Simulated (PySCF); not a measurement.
NMR shielding calculation, with input and output: C₄H₅FSi

C₄H₅FSi, computed with GIAO PBE0/aug-cc-pVDZ NMR shielding, non-relativistic, gas phase (PySCF 2.14.0).

The geometry comes from this level: PBE0-D3(BJ)/def2-SVP. Figures and captions count atoms from 1; the log counts them from 0 in places.

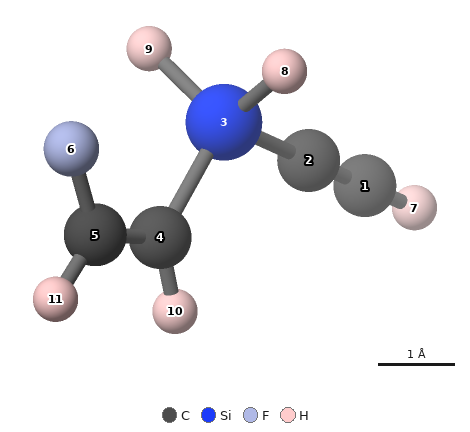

Figure 1. The input geometry (ball-and-stick view, seen at a tilt; atoms are numbered from 1 in the order of the input).

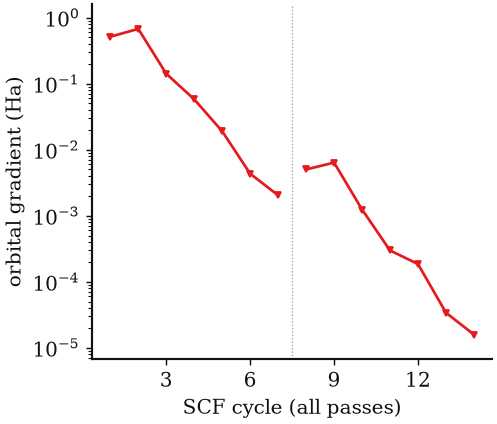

Figure 2. Convergence of the self-consistent field: orbital gradient against the SCF cycle. The dotted line marks the change from a coarse to the final integration grid. The first 7 cycles use a coarse grid, the final grid takes over at cycle 8, and the field converges after 14 cycles in all.

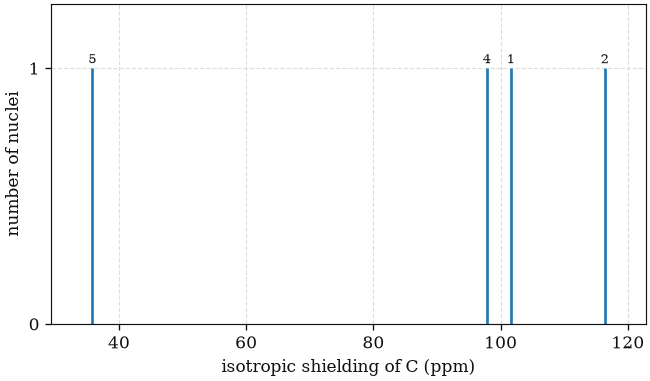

Figure 3. Isotropic shieldings of the carbon nuclei in this fixed geometry, labelled by atom number; shielding grows to the right, so chemical shift grows to the left. The least shielded is C5 (35.8 ppm), the most shielded C2 (116.4 ppm).

These pictures come from the run below.

## Input
```
{"job": {"kind": "nmr", "xc": "PBE0", "basis": "aug-cc-pVDZ", "pop": true}, "charge": 0, "multiplicity": 1}
C      2.985047    -0.868915     0.555433
C      1.953528    -0.227660     0.481095
Si     0.398610     0.744385     0.367459
C     -1.022353    -0.445852     0.122534
C     -2.287394    -0.047117     0.029805
F     -2.627908     1.238948     0.106099
H      3.897765    -1.434624     0.620140
H      0.232517     1.532110     1.623393
H      0.510210     1.695172    -0.776824
H     -0.839219    -1.521413     0.047852
H     -3.162370    -0.690663    -0.112612
```

The first line tells a small driver script what to run in PySCF; the rest is the geometry in Å.

Launch command:
```bash
OMP_NUM_THREADS=1 python <driver script> task.json out
```

## The program's output
```
coarse grid: 10160 points
cycle   1  E = -544.2202174688  dE =  6.157e-01  |g| = 5.122e-01  |ddm| = 1.287e+01
cycle   2  E = -544.1778120624  dE =  4.241e-02  |g| = 6.731e-01  |ddm| = 2.618e+00
cycle   3  E = -544.2751920277  dE = -9.738e-02  |g| = 1.408e-01  |ddm| = 1.324e+00
cycle   4  E = -544.2798001094  dE = -4.608e-03  |g| = 5.778e-02  |ddm| = 3.570e-01
cycle   5  E = -544.2805505779  dE = -7.505e-04  |g| = 1.893e-02  |ddm| = 1.244e-01
cycle   6  E = -544.2806376985  dE = -8.712e-05  |g| = 4.313e-03  |ddm| = 5.105e-02
cycle   7  E = -544.2806410750  dE = -3.376e-06  |g| = 2.031e-03  |ddm| = 1.114e-02
final grid: 95224 points
cycle   8  E = -544.2931534152  dE = -2.209e-05  |g| = 5.008e-03  |ddm| = 1.625e-01
cycle   9  E = -544.2931498749  dE =  3.540e-06  |g| = 6.359e-03  |ddm| = 3.648e-02
cycle  10  E = -544.2931603201  dE = -1.045e-05  |g| = 1.239e-03  |ddm| = 1.663e-02
cycle  11  E = -544.2931606997  dE = -3.796e-07  |g| = 2.973e-04  |ddm| = 3.284e-03
cycle  12  E = -544.2931607148  dE = -1.512e-08  |g| = 1.849e-04  |ddm| = 9.249e-04
cycle  13  E = -544.2931607233  dE = -8.549e-09  |g| = 3.389e-05  |ddm| = 3.295e-04
cycle  14  E = -544.2931607236  dE = -2.208e-10  |g| = 1.584e-05  |ddm| = 9.872e-05
converged SCF energy = -544.2931607236

GIAO shielding tensors (ppm)
atom      isotropic    diamagn.    paramagn.     s11        s22        s33       span
  0 C      101.591     263.288    -161.697     25.928     26.504    252.342    226.414
  1 C      116.359     234.375    -118.016     27.458     32.564    289.055    261.597
  2 Si     485.047     897.643    -412.596    463.270    483.059    508.812     45.542
  3 C       97.816     205.830    -108.014     -5.880    128.731    170.596    176.476
  4 C       35.810     241.017    -205.207    -73.219     85.564     95.085    168.305
  5 F      277.146     474.201    -197.055    171.336    268.252    391.849    220.513
  6 H       29.170      30.170      -1.001     24.350     24.405     38.754     14.404
  7 H       26.408      27.046      -0.639     22.845     25.444     30.934      8.089
  8 H       26.419      27.716      -1.297     22.853     25.414     30.989      8.136
  9 H       26.311      35.266      -8.955     24.937     25.121     28.874      3.937
 10 H       24.095      33.388      -9.294     21.213     23.232     27.839      6.626
```

## Key numbers

- outcome: converged
- total energy: −544.293161 hartree
- HOMO: −7.82 eV
- LUMO: −0.77 eV
- dipole moment: 1.63 D
- isotropic shielding, C: 35.8 to 116.4 ppm
- isotropic shielding, Si: 485.0 ppm
- isotropic shielding, F: 277.1 ppm
- isotropic shielding, H: 24.1 to 29.2 ppm
- hardware: 1 CPU thread, shared host
- wall time: 21 s
- peak memory: 0.88 GiB

Hardware used: one thread of Arm Neoverse V1. The machine was shared with other jobs.
